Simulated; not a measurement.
## CsPbCl3 (model cell, started as cubic perovskite with Pb in the octahedra), mode at Γ of 26.3i cm⁻¹, pattern of space group no. 99: energy from the parent against largest atomic shift, fitted and tested on a withheld row

System: CsPbCl3 (model cell, started as cubic perovskite with Pb in the octahedra), mode at Γ of 26.3i cm⁻¹, pattern of space group no. 99, 1 Cs, 1 Pb and 3 Cl in the cell. Cell as run: a = 5.626, b = 5.626, c = 5.626 Å, angles 90.0, 90.0, 90.0°, 5 atoms. From the study “What CsPbCl3 (model cell, started as cubic perovskite with Pb in the octahedra) distorts into”.

Method: DFT PBEsol, scalar-relativistic, plane waves, PAW. Settings shared by all rows: cutoff 420 eV, 4×4×4 k-mesh. Of the 5 patterns followed to their end from this parent, this one reaches the lowest energy. Another end point lies within 1 meV/atom; how such a difference moves with mesh and cutoff was not tested. Each path keeps the symmetry of its pattern, so a lower phase may lie along a pattern not tried.

Results; the value marked ? is withheld:

| largest atomic shift (Å) | energy from the parent (meV/atom) |
| --- | --- |
| 0 | 0.000 |
| 0.04 | -0.062 |
| 0.08 | -0.239 |
| 0.14 | -0.644 |
| 0.22 | -1.127 |
| 0.32 | ? |
| 0.45 | 4.741 |

Fit the rows given and predict the energy from the parent at largest atomic shift = 0.32 Å.

**Law.** Measured from the parent, where it is zero, the energy is expanded in even powers of the amplitude, as for a mode whose two signs are alike. In symbols, E = c2 u² + c4 u⁴ + c6 u⁶, with energy from the parent in meV/atom.

**Fit.** Least squares on 5 rows gives c2 = -39.5222, c4 = 343.228 and c6 = -160.199.

| largest atomic shift (Å) | computed | fit | computed − fit |
| --- | --- | --- | --- |
| 0.04 | -0.062 | -0.0624 | 0.0004 |
| 0.08 | -0.239 | -0.2389 | -0.0001 |
| 0.14 | -0.644 | -0.6440 | 0.0000 |
| 0.22 | -1.127 | -1.1270 | 0.0000 |
| 0.45 | 4.741 | 4.7410 | 0.0000 |

The quadratic term is negative, so the parent is unstable along this mode; the fit's minimum lies at u = 0.245 Å, 1.17 meV/atom down.

**Prediction.** At largest atomic shift = 0.32 Å the law predicts -0.6201 meV/atom. The computed value is -0.627 meV/atom, 0.0069 below the prediction. The row lies between fitted rows, so this is an interpolation. The miss is 42 times the rms residual of the fit, 0.0002.

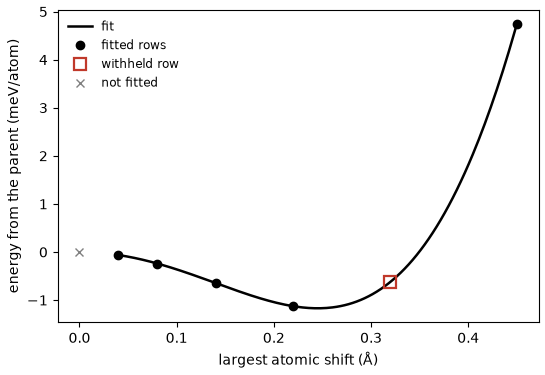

The rows, the fitted law and the withheld row.

Wall times in the study that this comes from, which may hold more runs than are used here (PBEsol, CsPbCl3, 5 atoms, k-mesh 4×4×4, cutoff 420 eV), all on 8 threads of AMD EPYC 7R43 (Zen 3), shared host:

| run | q-mesh | runs | wall time |
| --- | --- | --- | --- |
| SCF | – | 8 | 2.7 to 7.3 s each |
| cell relaxation | – | 3 | 6.6 to 17 s each |
| DFPT phonons | 1×1×1 | 1 | 2 min |

[Hosts, paths, dates, database ids (printed as entryN), source tags and the programs' standing remarks are cut or masked in the printed files.]
